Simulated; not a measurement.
**Elastic-constant calculation, with input and output: Bi (part 1 of 2)**

System: Bi (Pm-3m, 1 atom in the cell).
Method: DFT PBE, scalar-relativistic, plane waves, PAW, no spin polarisation.

The structure was made by a generator, so it may or may not be a known phase.

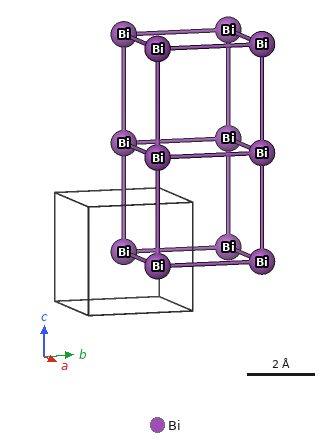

**Figure 1.** The structure as given in the input (ball-and-stick view of the cell of the calculation, repeated 2 × 2 × 3, seen slightly off an axis).

Input file:
```yaml
crystal:
  lattice:
    - [3.2785106811, 0.0, 0.0]
    - [0.0, 3.2785106811, 0.0]
    - [0.0, 0.0, 3.2785106811]
  atoms:
    - { symbol: Bi, position: [0.5, 0.5, 0.5] }
basis:
  ecutwfc: 420
kpoints:
  mp_grid: { grid: [16, 16, 16] }
hamiltonian:
  xc: pbe
scf:
  occupations: { method: fermi_dirac, width: 0.15 }
output:
  forces: true
  stress: true
  eigenvalues: true
elastic:
  mode: relaxed_ion
  amplitude: 0.005
```

Machine: 1 thread of Arm Neoverse V2, 24 GiB of memory available, shared host.

Command:
```bash
dft run input.yaml --threads 1 --pin off --max-ram 2560MiB --backend cpu --events-out ev --progress --plain --runs-dir out
```

The program's output:
```
band count auto-derived: 13 (N_el = 15.0; filled up to band 8; 12 by the electrons, moments and atoms)
Engine: dft, aarch64-unknown-linux-gnu
Pseudopotentials: kind: paw
Pseudopotential: Bi, paw, valence charge 15, recommended cutoff 420 eV (normal), Bi.paw
Functional definition: PBE
  parameter kappa = 0.804
  parameter beta = 0.06672455060314922
  exchange = pbe_x(kappa = kappa, mu = beta*pi^2/3)
  correlation = pbe_c(beta = beta)
Crystal: 1 atoms, lattice volume = 35.240 Å³
Basis set: ecut = 420 eV, 739 PW (Γ), exchange–correlation on 48×48×48 points (8 copies of the dense FFT grid, shifted against one another)
Bands: 13, of which v1, the nominal top of the filled ones, is band 8 counted from 1 (7 counted from 0)
Symmetry: 48 space group operations
Space group: Pm-3m (ITA 221), of the structure as read, at distance tolerance 3.3e-5 Å
k-points: 165 of 4096
Non-local potential: Bi, projectors of the file, l = 0: 2, l = 1: 2, l = 2: 2, l = 3: 2
PAW form: soft (Blöchl's): semilocal exchange-correlation on the pseudo side does not see the compensation charge
PAW one-centre angular grid: Bi, 590 points (default); XC on 64 Gauss nodes
Initial density: superposition of atomic densities (neutral atoms: chi_scale 0, normalization atom), corrected by the library's trained network
Initial wavefunctions: pseudopotential atomic-orbital guess
Functional: x = pbe(κ = 0.804, μ = 0.2195149727645171), c = pbe(β = 0.06672455060314922)
SCF iter   1: F=—  HF=-12396.526430 eV  |F-HF|=—  |Δ(HF+E_count)|=         —  Δρ=7.46e-4  dr2=1.94e-4  ethr=1.77e-3  ⟨swp⟩=5.2  Hψ=11940  notcnv=0
preconditioner: auto → none  [metal: Δε(μ)=0.030 eV  Ē_g=24.773 eV  σ=0.150 eV  W_gap=0.05  n_scr=6 (ndim 8)  ℏωp=24.2 eV  f_vac=0.002  D(μ)=0.63/eV (n_scr^D=0)  sad-step TF]
SCF iter   2: F=—  HF=-12396.525868 eV  |F-HF|=—  |Δ(HF+E_count)|=   5.61e-4  Δρ=6.33e-4  dr2=1.42e-4  ethr=1.29e-6  ⟨swp⟩=2.5  Hψ=4875  notcnv=0
SCF iter   3: F=—  HF=-12396.525914 eV  |F-HF|=—  |Δ(HF+E_count)|=   4.55e-5  Δρ=2.10e-4  dr2=1.38e-5  ethr=9.49e-7  ⟨swp⟩=2.6  Hψ=3220  notcnv=0
SCF iter   4: F=—  HF=-12396.525918 eV  |F-HF|=—  |Δ(HF+E_count)|=   4.62e-6  Δρ=1.52e-4  dr2=5.04e-6  ethr=9.21e-8  ⟨swp⟩=2.0  Hψ=2483  notcnv=0
SCF iter   5: F=—  HF=-12396.525909 eV  |F-HF|=—  |Δ(HF+E_count)|=   9.32e-6  Δρ=9.57e-5  dr2=1.85e-6  ethr=3.36e-8  ⟨swp⟩=2.0  Hψ=3012  notcnv=0
SCF iter   6: F=—  HF=-12396.525916 eV  |F-HF|=—  |Δ(HF+E_count)|=   7.31e-6  Δρ=9.19e-6  dr2=1.88e-8  ethr=1.23e-8  ⟨swp⟩=2.0  Hψ=3324  notcnv=0
SCF iter   7: F=—  HF=-12396.525916 eV  |F-HF|=—  |Δ(HF+E_count)|=   7.68e-9  Δρ=3.14e-6  dr2=2.01e-9  ethr=1.25e-10  ⟨swp⟩=2.5  Hψ=3449  notcnv=0
SCF iter   8: F=—  HF=-12396.525916 eV  |F-HF|=—  |Δ(HF+E_count)|=   1.23e-9  Δρ=6.47e-7  dr2=8.61e-11  ethr=1.34e-11  ⟨swp⟩=2.1  Hψ=3112  notcnv=0
SCF iter   9: F=—  HF=-12396.525916 eV  |F-HF|=—  |Δ(HF+E_count)|=  4.37e-11  Δρ=2.48e-7  dr2=1.19e-11  ethr=5.74e-13 (applied; sched 1.00e-12)  ⟨swp⟩=2.9  Hψ=3636  notcnv=0
SCF iter  10: F=-12396.525916 eV  HF=-12396.525916 eV  |F-HF|=5.46e-12  |Δ(HF+E_count)|=    0.00e0  Δρ=3.81e-9  dr2=8.19e-15  ethr=1.00e-12  ⟨swp⟩=6.0  Hψ=10413  notcnv=0
SCF 1 converged in 10 iterations: F = -12396.525916 eV  dr2 = 8.19e-15
  greatest PAW one-centre occupation: 0.987 electrons in one spin orbital (limit 2), on the Bi atom at site 0 (counted from 0), in its partial waves of l = 2
Crystal: 1 atoms, lattice volume = 34.887 Å³
Basis set: ecut = 420 eV, 691 PW (Γ), exchange–correlation on 48×48×48 points (8 copies of the dense FFT grid, shifted against one another)
Symmetry: 16 space group operations
k-points: 405 of 4096
Initial density: handed on by an earlier stage of this run
Initial wavefunctions: those handed on with the density
iter 1 solved again at ethr=9.13e-8 eV; its pass at ethr=3.10e-3 eV (dr2=1.37e-5 eV) is discarded
SCF iter   1: F=—  HF=-12396.524721 eV  |F-HF|=—  |Δ(HF+E_count)|=         —  Δρ=1.71e-4  dr2=1.14e-5  ethr=9.13e-8  ⟨swp⟩=3.3  Hψ=45597  notcnv=0  defer=10
preconditioner: auto → none  [metal: Δε(μ)=0.007 eV  Ē_g=24.826 eV  σ=0.150 eV  W_gap=0.01  n_scr=6 (ndim 8)  ℏωp=24.3 eV  f_vac=0.001  D(μ)=0.62/eV (n_scr^D=0)]
SCF iter   2: F=—  HF=-12396.524716 eV  |F-HF|=—  |Δ(HF+E_count)|=   5.26e-6  Δρ=8.64e-5  dr2=2.75e-6  ethr=7.57e-8  ⟨swp⟩=1.0  Hψ=5138  notcnv=0  defer=10
SCF iter   3: F=—  HF=-12396.524727 eV  |F-HF|=—  |Δ(HF+E_count)|=   1.14e-5  Δρ=9.29e-6  dr2=2.12e-8  ethr=1.84e-8  ⟨swp⟩=2.0  Hψ=5836  notcnv=0  defer=10
SCF iter   4: F=—  HF=-12396.524721 eV  |F-HF|=—  |Δ(HF+E_count)|=   6.19e-6  Δρ=1.74e-6  dr2=8.99e-10  ethr=1.42e-10  ⟨swp⟩=2.0  Hψ=8298  notcnv=0  defer=10
SCF iter   5: F=—  HF=-12396.524721 eV  |F-HF|=—  |Δ(HF+E_count)|=  2.02e-10  Δρ=3.43e-7  dr2=2.75e-11  ethr=5.99e-12  ⟨swp⟩=2.5  Hψ=8118  notcnv=0  defer=10
SCF iter   6: F=—  HF=-12396.524721 eV  |F-HF|=—  |Δ(HF+E_count)|=  2.55e-11  Δρ=5.54e-8  dr2=6.29e-13  ethr=1.83e-13 (applied; sched 1.00e-12)  ⟨swp⟩=2.2  Hψ=6493  notcnv=0  defer=108
SCF iter   7: F=-12396.524721 eV  HF=-12396.524721 eV  |F-HF|=3.64e-12  |Δ(HF+E_count)|=  5.46e-12  Δρ=4.22e-9  dr2=5.33e-15  ethr=1.00e-12  ⟨swp⟩=5.0  Hψ=17270  notcnv=0
SCF 2 converged in 7 iterations: F = -12396.524721 eV  dr2 = 5.33e-15
Crystal: 1 atoms, lattice volume = 35.592 Å³
iter 1 solved again at ethr=7.47e-10 eV; its pass at ethr=3.10e-3 eV (dr2=1.12e-7 eV) is discarded
SCF iter   1: F=—  HF=-12396.524776 eV  |F-HF|=—  |Δ(HF+E_count)|=         —  Δρ=7.41e-5  dr2=1.13e-7  ethr=7.47e-10  ⟨swp⟩=3.3  Hψ=42455  notcnv=0  defer=54
preconditioner: auto → none  [metal: Δε(μ)=0.019 eV  Ē_g=24.736 eV  σ=0.150 eV  W_gap=0.03  n_scr=6 (ndim 8)  ℏωp=24.1 eV  f_vac=0.001  D(μ)=0.64/eV (n_scr^D=0)]
SCF iter   2: F=—  HF=-12396.524788 eV  |F-HF|=—  |Δ(HF+E_count)|=   1.25e-5  Δρ=3.69e-5  dr2=1.98e-8  ethr=7.47e-10  ⟨swp⟩=1.2  Hψ=5452  notcnv=0  defer=54
SCF iter   3: F=—  HF=-12396.524795 eV  |F-HF|=—  |Δ(HF+E_count)|=   6.98e-6  Δρ=4.59e-6  dr2=4.23e-10  ethr=1.32e-10  ⟨swp⟩=1.3  Hψ=5343  notcnv=0  defer=54
SCF iter   4: F=—  HF=-12396.524795 eV  |F-HF|=—  |Δ(HF+E_count)|=   1.08e-7  Δρ=2.15e-7  dr2=1.43e-11  ethr=2.82e-12  ⟨swp⟩=2.4  Hψ=8169  notcnv=0  defer=54
SCF iter   5: F=—  HF=-12396.524795 eV  |F-HF|=—  |Δ(HF+E_count)|=  4.73e-11  Δρ=1.04e-7  dr2=5.83e-13  ethr=9.51e-14 (applied; sched 1.00e-12)  ⟨swp⟩=2.0  Hψ=8269  notcnv=0  defer=113
SCF iter   6: F=-12396.524795 eV  HF=-12396.524795 eV  |F-HF|=3.64e-12  |Δ(HF+E_count)|=  4.18e-11  Δρ=1.04e-8  dr2=3.30e-14  ethr=1.00e-12  ⟨swp⟩=5.0  Hψ=17206  notcnv=0
SCF 3 converged in 6 iterations: F = -12396.524795 eV  dr2 = 3.30e-14
Crystal: 1 atoms, lattice volume = 35.416 Å³
SCF iter   1: F=—  HF=-12396.525632 eV  |F-HF|=—  |Δ(HF+E_count)|=         —  Δρ=7.32e-6  dr2=4.21e-10  ethr=1.00e-12  ⟨swp⟩=10.6  Hψ=45866  notcnv=0  defer=54
preconditioner: auto → none  [metal: Δε(μ)=0.038 eV  Ē_g=24.755 eV  σ=0.150 eV  W_gap=0.06  n_scr=6 (ndim 8)  ℏωp=24.2 eV  f_vac=0.001  D(μ)=0.63/eV (n_scr^D=0)]
SCF iter   2: F=—  HF=-12396.525633 eV  |F-HF|=—  |Δ(HF+E_count)|=   2.36e-7  Δρ=3.66e-6  dr2=1.00e-10  ethr=1.00e-12  ⟨swp⟩=1.3  Hψ=8637  notcnv=0  defer=53
SCF iter   3: F=—  HF=-12396.525633 eV  |F-HF|=—  |Δ(HF+E_count)|=   7.85e-8  Δρ=1.01e-7  dr2=6.73e-13  ethr=6.67e-13 (applied; sched 1.00e-12)  ⟨swp⟩=1.4  Hψ=5296  notcnv=0  defer=56
SCF iter   4: F=-12396.525633 eV  HF=-12396.525633 eV  |F-HF|=5.46e-12  |Δ(HF+E_count)|=  5.82e-11  Δρ=6.64e-9  dr2=6.18e-15  ethr=1.00e-12  ⟨swp⟩=5.0  Hψ=17249  notcnv=0
SCF 4 converged in 4 iterations: F = -12396.525633 eV  dr2 = 6.18e-15
Crystal: 1 atoms, lattice volume = 35.063 Å³
Basis set: ecut = 420 eV, 707 PW (Γ), exchange–correlation on 48×48×48 points (8 copies of the dense FFT grid, shifted against one another)
SCF iter   1: F=—  HF=-12396.525624 eV  |F-HF|=—  |Δ(HF+E_count)|=         —  Δρ=1.20e-5  dr2=1.08e-9  ethr=1.00e-12  ⟨swp⟩=10.8  Hψ=45441  notcnv=0  defer=34
preconditioner: auto → none  [metal: Δε(μ)=0.021 eV  Ē_g=24.800 eV  σ=0.150 eV  W_gap=0.03  n_scr=6 (ndim 8)  ℏωp=24.3 eV  f_vac=0.001  D(μ)=0.62/eV (n_scr^D=0)]
SCF iter   2: F=—  HF=-12396.525624 eV  |F-HF|=—  |Δ(HF+E_count)|=   6.16e-7  Δρ=6.00e-6  dr2=2.64e-10  ethr=1.00e-12  ⟨swp⟩=1.0  Hψ=8506  notcnv=0  defer=34
SCF iter   3: F=—  HF=-12396.525624 eV  |F-HF|=—  |Δ(HF+E_count)|=   2.05e-7  Δρ=6.44e-8  dr2=3.02e-13  ethr=1.00e-12  ⟨swp⟩=1.0  Hψ=5143  notcnv=0  defer=34
SCF iter   4: F=-12396.525624 eV  HF=-12396.525624 eV  |F-HF|=1.82e-12  |Δ(HF+E_count)|=  1.82e-11  Δρ=4.42e-9  dr2=6.06e-15  ethr=1.00e-12  ⟨swp⟩=5.0  Hψ=17177  notcnv=0
SCF 5 converged in 4 iterations: F = -12396.525624 eV  dr2 = 6.06e-15
Crystal: 1 atoms, lattice volume = 35.239 Å³
Basis set: ecut = 420 eV, 715 PW (Γ), exchange–correlation on 48×48×48 points (8 copies of the dense FFT grid, shifted against one another)
Symmetry: 8 space group operations
k-points: 657 of 4096
iter 1 solved again at ethr=9.34e-9 eV; its pass at ethr=3.10e-3 eV (dr2=1.40e-6 eV) is discarded
SCF iter   1: F=—  HF=-12396.525858 eV  |F-HF|=—  |Δ(HF+E_count)|=         —  Δρ=6.67e-5  dr2=8.72e-7  ethr=9.34e-9  ⟨swp⟩=3.8  Hψ=74804  notcnv=0  defer=14
preconditioner: auto → none  [metal: Δε(μ)=0.003 eV  Ē_g=24.782 eV  σ=0.150 eV  W_gap=0.01  n_scr=6 (ndim 8)  ℏωp=24.2 eV  f_vac=0.001  D(μ)=0.63/eV (n_scr^D=0)]
SCF iter   2: F=—  HF=-12396.525851 eV  |F-HF|=—  |Δ(HF+E_count)|=   6.94e-6  Δρ=3.54e-5  dr2=2.49e-7  ethr=5.81e-9  ⟨swp⟩=1.8  Hψ=8983  notcnv=0  defer=14
SCF iter   3: F=—  HF=-12396.525852 eV  |F-HF|=—  |Δ(HF+E_count)|=   5.60e-7  Δρ=8.87e-7  dr2=1.97e-10  ethr=1.66e-9  ⟨swp⟩=2.0  Hψ=10066  notcnv=0  defer=14
SCF iter   4: F=—  HF=-12396.525852 eV  |F-HF|=—  |Δ(HF+E_count)|=  3.18e-10  Δρ=1.87e-7  dr2=9.15e-12  ethr=1.31e-12  ⟨swp⟩=2.0  Hψ=13549  notcnv=0  defer=14
SCF iter   5: F=—  HF=-12396.525852 eV  |F-HF|=—  |Δ(HF+E_count)|=    0.00e0  Δρ=5.76e-8  dr2=5.02e-13  ethr=6.10e-14 (applied; sched 1.00e-12)  ⟨swp⟩=2.0  Hψ=13950  notcnv=0  defer=174
SCF iter   6: F=-12396.525852 eV  HF=-12396.525852 eV  |F-HF|=1.82e-12  |Δ(HF+E_count)|=  1.82e-12  Δρ=9.91e-9  dr2=1.37e-14  ethr=1.00e-12  ⟨swp⟩=5.0  Hψ=27912  notcnv=0
SCF 6 converged in 6 iterations: F = -12396.525852 eV  dr2 = 1.37e-14
iter 1 solved again at ethr=1.53e-10 eV; its pass at ethr=3.10e-3 eV (dr2=2.30e-8 eV) is discarded
SCF iter   1: F=—  HF=-12396.525851 eV  |F-HF|=—  |Δ(HF+E_count)|=         —  Δρ=3.98e-5  dr2=2.27e-8  ethr=1.53e-10  ⟨swp⟩=3.4  Hψ=68567  notcnv=0  defer=84
SCF iter   2: F=—  HF=-12396.525850 eV  |F-HF|=—  |Δ(HF+E_count)|=   1.36e-6  Δρ=1.99e-5  dr2=5.59e-9  ethr=1.51e-10  ⟨swp⟩=1.7  Hψ=11726  notcnv=0  defer=84
SCF iter   3: F=—  HF=-12396.525852 eV  |F-HF|=—  |Δ(HF+E_count)|=   2.27e-6  Δρ=4.67e-7  dr2=3.92e-11  ethr=3.73e-11  ⟨swp⟩=1.0  Hψ=8364  notcnv=0  defer=84
SCF iter   4: F=—  HF=-12396.525852 eV  |F-HF|=—  |Δ(HF+E_count)|=  4.53e-10  Δρ=8.11e-8  dr2=9.60e-13  ethr=2.61e-13 (applied; sched 1.00e-12)  ⟨swp⟩=2.0  Hψ=13462  notcnv=0  defer=132
SCF iter   5: F=-12396.525852 eV  HF=-12396.525852 eV  |F-HF|=3.64e-12  |Δ(HF+E_count)|=  1.09e-11  Δρ=1.61e-8  dr2=4.27e-14  ethr=1.00e-12  ⟨swp⟩=5.0  Hψ=28041  notcnv=0
SCF 7 converged in 5 iterations: F = -12396.525852 eV  dr2 = 4.27e-14
```

The PBE elastic-constant run behind this took 80 s on one thread of Arm Neoverse V2. The machine was shared with other jobs. The program was a development build.
